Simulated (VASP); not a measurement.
# CaSb2: structure and properties in VASP, part 3 of 5

What structure and properties does r2SCAN give CaSb2, and how near are they to the measured ones? The start is a computed cell from the Materials Project.

VASP 6.6.1, plane waves and PAW; the level of theory is named at each step.

Still holding for the runs below: The k-mesh is coarse for a metal.

So far. Step 3 (Density, ELF and potential (r2SCAN)): In this run the pressure is 0.01 GPa, small enough to go on. Step 4 (Band structure (r2SCAN)): There is no gap at this level.

## 5. Density of states (r2SCAN)

Level of this step: r2SCAN; plane waves and PAW (Ca_sv, Sb) (VASP).

Here the states are counted by energy and projected on the atoms. The mesh is finer than in the run before.

INCAR reads:

```
SYSTEM = CaSb2
PREC = Accurate
ENCUT = 400
EDIFF = 1E-06
NELM = 100
ISMEAR = -5
SIGMA = 0.05
LREAL = .FALSE.
ALGO = Normal
METAGGA = R2SCAN
LASPH = .TRUE.
NBANDS = 36
LORBIT = 11
LWAVE = .FALSE.
LCHARG = .FALSE.
KPAR = 4
NEDOS = 2001
```

POSCAR reads:

```
CaSb2
1.0
    4.7416837771      0.0000000000     -0.1263469933
    0.0000000000      4.2663206452      0.0000000000
   -2.2870997100      0.0000000000      8.7926201213
Ca Sb
2 4
Direct
    0.4410885557      0.2500000000      0.2871665724
    0.5589114443      0.7500000000      0.7128334276
    0.8087143576      0.2500000000      0.0223305380
    0.1912856424      0.7500000000      0.9776694620
    0.0160952902      0.2500000000      0.6154024184
    0.9839047098      0.7500000000      0.3845975816
```

KPOINTS reads:

```
Automatic mesh
0
Gamma
7 8 4
0 0 0
```

Potentials, in the order of the species: Ca_sv and Sb (PBE family, release 64).

Started as:

```bash
> mpirun -np 4 vasp_std
```

The log of the run:

```text
[... set-up lines as in an earlier step ...]
 entering main loop
       N       E                     dE             d eps       ncg     rms          rms(c)
DAV:   1     0.152821620068E+03    0.15282E+03   -0.14778E+04  5456   0.813E+02
DAV:   2    -0.108265053414E+03   -0.26109E+03   -0.25352E+03  6264   0.239E+02
DAV:   3    -0.125701186412E+03   -0.17436E+02   -0.17161E+02  8368   0.511E+01
DAV:   4    -0.127196649068E+03   -0.14955E+01   -0.14668E+01  8788   0.115E+01
DAV:   5    -0.127254862527E+03   -0.58213E-01   -0.58202E-01  7304   0.211E+00    0.531E+00
DAV:   6    -0.121008300054E+03    0.62466E+01   -0.38663E+00  8972   0.857E+00    0.466E+00
DAV:   7    -0.121112247948E+03   -0.10395E+00   -0.42846E-01  7500   0.252E+00    0.259E+00
DAV:   8    -0.121136785689E+03   -0.24538E-01   -0.73993E-02  7956   0.142E+00    0.239E-01
DAV:   9    -0.121137083057E+03   -0.29737E-03   -0.36472E-03  7392   0.279E-01    0.112E-01
DAV:  10    -0.121137197192E+03   -0.11413E-03   -0.65481E-04  7592   0.983E-02    0.273E-02
DAV:  11    -0.121137220970E+03   -0.23778E-04   -0.69537E-05  8476   0.321E-02    0.234E-02
DAV:  12    -0.121137227758E+03   -0.67887E-05   -0.99780E-06  7464   0.136E-02    0.719E-03
DAV:  13    -0.121137229385E+03   -0.16266E-05   -0.38624E-06  5440   0.979E-03    0.202E-03
DAV:  14    -0.121137230223E+03   -0.83811E-06   -0.22627E-07  3496   0.282E-03
   1 F= -.12113723E+03 E0= -.12113723E+03  d E =0.000000E+00
 -----------------------------------------------------------------------------
|                                                                             |
|           W    W    AA    RRRRR   N    N  II  N    N   GGGG   !!!           |
|           W    W   A  A   R    R  NN   N  II  NN   N  G    G  !!!           |
|           W    W  A    A  R    R  N N  N  II  N N  N  G       !!!           |
|           W WW W  AAAAAA  RRRRR   N  N N  II  N  N N  G  GGG   !            |
|           WW  WW  A    A  R   R   N   NN  II  N   NN  G    G                |
|           W    W  A    A  R    R  N    N  II  N    N   GGGG   !!!           |
|                                                                             |
|     Tetrahedron method does not include variations of the Fermi             |
|     occupations, so forces and stress will be inaccurate. We suggest        |
|     using a different smearing scheme ISMEAR = 1 or 2 for metals in         |
|     relaxations.                                                            |
|                                                                             |
 -----------------------------------------------------------------------------
```

Run time: 5 min. Hardware: 4 MPI ranks of AMD EPYC 7R43, shared host; peak memory 1.5 GiB; 20 min of CPU time.

Parts of OUTCAR (step 5):

```text
   k-points           NKPTS =     75   k-points in BZ     NKDIM =     75   number of bands    NBANDS=     36

   NELECT =      40.0000    total number of electrons

 E-fermi :   6.2690

 k-point     1 :       0.0000    0.0000    0.0000
  band No.  band energies     occupation
    ...
     16       3.5868      2.00000
     17       3.6185      2.00000
     18       3.7947      2.00000
     19       5.4638      2.00000
     20       6.2322      2.00000
     21       6.6625      0.00000
     22       7.3359      0.00000
     23       7.3504      0.00000
     24       8.1521      0.00000
     25       8.6072      0.00000
    ...

  Total        0.2208885     -0.3038943      0.2387108      0.0000000      0.0000000      0.0664956
  in kB        2.0035484     -2.7564449      2.1652039      0.0000000      0.0000000      0.6031423
  external PRESSURE =       0.4707691 kB  Pullay stress =       0.0000000 kB

 POSITION                                       TOTAL-FORCE (eV/Angst)
 -----------------------------------------------------------------------------------
      1.43472      1.06658      2.46922         0.012885      0.000000     -0.024084
      1.01986      3.19974      6.19706        -0.012885      0.000000      0.024084
      3.78360      1.06658      0.09417        -0.037309      0.000000     -0.069839
     -1.32901      3.19974      8.57211         0.037309      0.000000      0.069839
     -1.33117      1.06658      5.40897         0.021886      0.000000     -0.035197
      3.78575      3.19974      3.25731        -0.021886      0.000000      0.035197
 -----------------------------------------------------------------------------------
    total drift:                                0.000000      0.000000     -0.000000

  FREE ENERGIE OF THE ION-ELECTRON SYSTEM (eV)
  ---------------------------------------------------
  free  energy   TOTEN  =      -121.1372302230 eV

  energy  without entropy=     -121.1372302230  energy(sigma->0) =     -121.13723022

[... 7 parts as in an earlier step ...]

[... 9 further parts left out ...]
```

With tetrahedra the forces and stress of a metal are not exact derivatives of the energy.

Numbers from this step:

- SCF cycles: 14
- irreducible k-points: 75
- free energy (TOTEN): -121.1372 eV
- Fermi energy: 6.269 eV
- pressure: 0.04708 GPa
- DOS at the Fermi level: 0.1076 states/eV/cell

The density of states has structure finer than the step of the table below, so its rows give means over 1 eV, whole bins alone (the curve runs from -12.0 to 2.90 eV). Peaks (eV: height): total -2.9: 4.90, -2.2: 4.59, 0.9: 4.70, 2.4: 7.22; Sb p -4.5: 1.06, -2.9: 1.53, -2.2: 1.42, 0.9: 1.18; Ca d 1.3: 0.523, 2.4: 2.02; Sb s -11.3: 1.44, -9.0: 1.66, -8.6: 1.61, -8.1: 1.31; Ca s -4.6: 0.0717, 1.0: 0.0379, 2.4: 0.0972.

States under -12.0 eV and over 2.9 eV are left out. Table of density of states by energy, zero at the Fermi level; means over each step; values in states/eV/cell:

| energy (eV) | total | Sb p | Ca d | Sb s | Ca s |
| --- | --- | --- | --- | --- | --- |
| -11 | 2.09 | 0.0486 | 0.00384 | 1.06 | 0.00314 |
| -10 | 1.18 | 0.0321 | 0.00355 | 0.621 | 9.7e-4 |
| -9 | 2.29 | 0.0580 | 0.00846 | 1.25 | 0.00242 |
| -8 | 1.16 | 0.0322 | 0.00429 | 0.657 | 0.00166 |
| -7 | 0.199 | 0.00556 | 7.6e-4 | 0.121 | 7.6e-5 |
| -6 | 0 | 0 | 0 | 0 | 0 |
| -5 | 1.81 | 0.510 | 0.0151 | 0.0324 | 0.0233 |
| -4 | 3.28 | 0.948 | 0.0330 | 0.0859 | 0.0297 |
| -3 | 4.00 | 1.24 | 0.0801 | 0.0993 | 0.0169 |
| -2 | 4.18 | 1.29 | 0.169 | 0.113 | 0.0128 |
| -1 | 2.31 | 0.706 | 0.141 | 0.0508 | 0.00512 |
| 0 | 1.29 | 0.347 | 0.108 | 0.0577 | 0.00570 |
| 1 | 4.26 | 1.05 | 0.449 | 0.171 | 0.0302 |
| 2 | 3.61 | 0.564 | 0.739 | 0.106 | 0.0521 |

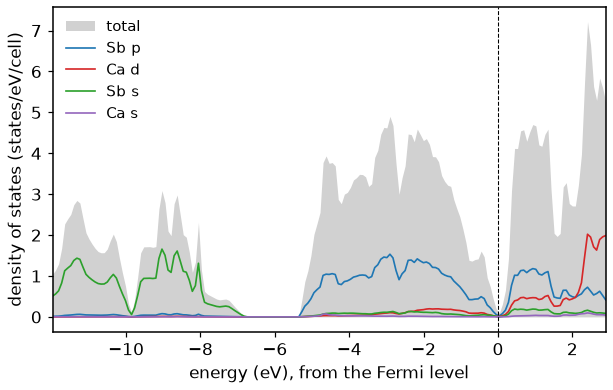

Density of states against energy.

Force by atom:

| atom | x (eV/Å) | y (eV/Å) | z (eV/Å) | size |
| --- | --- | --- | --- | --- |
| Ca1 | 0.0129 | 0.0000 | -0.0241 | 0.0273 |
| Ca2 | -0.0129 | 0.0000 | 0.0241 | 0.0273 |
| Sb3 | -0.0373 | 0.0000 | -0.0698 | 0.0792 |
| Sb4 | 0.0373 | 0.0000 | 0.0698 | 0.0792 |
| Sb5 | 0.0219 | 0.0000 | -0.0352 | 0.0414 |
| Sb6 | -0.0219 | 0.0000 | 0.0352 | 0.0414 |

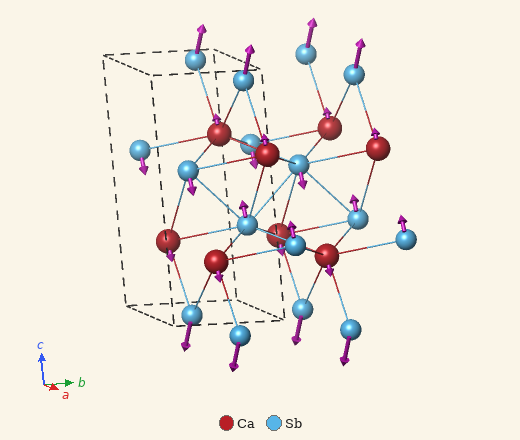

Force as arrows, the longest 0.0792 eV/Å. 2×2×1 cells are drawn.

The finer mesh and the other smearing move the Fermi level by -0.06 eV from the 5×5×3 run, one measure of the sampling error in the zero of the bands above. Of the states within 0.3 eV of the Fermi level, the largest shares in the PAW spheres are Sb p 28 % and Ca d 8 %. The rest lies in smaller channels or between the spheres.

(Continued in part 4 of 5.)

[Lines on the potential files, build, host, timing and source positions are cut from VASP's logs without a mark.]

[Logs are printed without paths, hosts, clocks, repeated set-up lines and the standing remarks that a program may print on its own settings, such as how far it seeks lower states.]

[Hosts, paths, dates, database ids (printed as entryN), source tags and the programs' standing remarks are cut or masked in the printed files.]

[A measured line is paired with the nearest computed mode of its activity, which favours agreement.]

[In band tables of VASP the shares of atoms and orbitals are scaled to a sum of 1 inside the atoms' spheres.]
